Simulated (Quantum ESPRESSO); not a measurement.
# The band structure of P

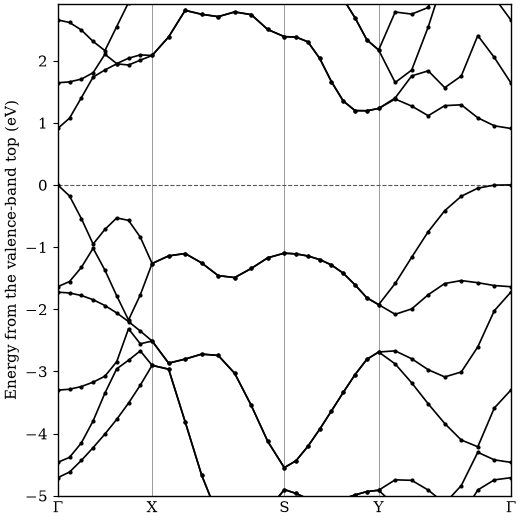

A single layer of P with a rectangular cell, 2.1 Å from its lowest to its highest nuclei; a = 4.627 Å and b = 3.304 Å in the plane. These bands were computed with PBE in Quantum ESPRESSO (a plane-wave cutoff of 490 eV). Dots are the computed points. Zero is the top of the valence band.

Both band edges lie at Γ on this path. The gap is 0.91 eV and direct on this path, to within 0.01 eV. Gaps from PBE tend to fall short of measured ones, often by a third or more.

Measured cost of this study's runs, whether or not they are used above (Quantum ESPRESSO's pw.x, PBE, P, 4 atoms, cutoff 36 Ry), all on 8 MPI ranks of Arm Neoverse V2, shared host:

| run | k-mesh | wall time |
| --- | --- | --- |
| SCF | 8×10×1 | 7.8 s |
| bands at fixed density | – | 4 s |

Each time is that of one step. Some steps read the files of earlier runs, which need not all be listed here.

[This study's Quantum ESPRESSO runs used version 7.5.]
